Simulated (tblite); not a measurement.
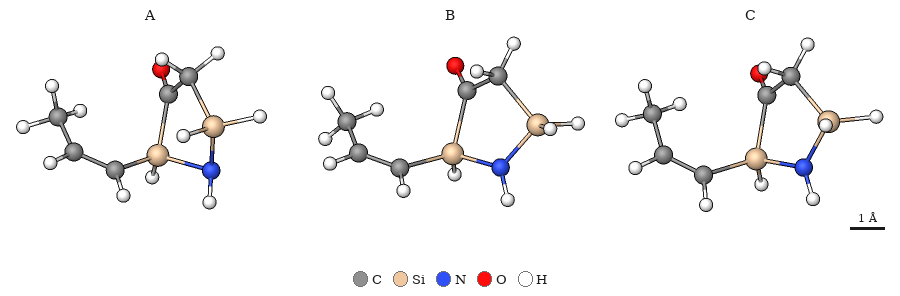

3 geometries from one relaxation of C₅H₁₁NOSi₂, in shuffled order. A ball-and-stick model, seen at a tilt.

These are results of GFN2-xTB geometry optimisation, gas phase in tblite, not measurements. 

Question: Put them in the order of the run, from the start to the converged end.

Answer: A, C, B. They are steps 0, 51, 177, at +90.2 kJ/mol, +5.23 kJ/mol relative to the last. Over 177 geometry steps the energy falls by 90.2 kJ/mol. The atom that moves furthest after the best rigid fit is an H atom (1.99 Å). By element the largest moves are H 1.99 Å, Si 0.76 Å, N 0.65 Å, O 0.55 Å, C 0.53 Å. Among the contacts that change: C–Si 1.847 → 1.924 Å, N–Si 1.819 → 1.742 Å, C–Si 1.827 → 1.879 Å, N–Si 1.781 → 1.731 Å. Among the angles between lasting bonds that change: Si–N–Si 98.4° → 118.9°, Si–C–H 106.2° → 116.1°, Si–N–H 111.3° → 120.3°. Among other motions, torsion angles change about C–Si by about 45°, C–C by about 25°, C–Si by about 20°.

The GFN2-xTB geometry optimisation behind this (20 atoms in its input) took 3 s of wall time on one thread of Arm Neoverse N1, with a peak memory of 0.18 GiB. The host was shared, so the time is rough.
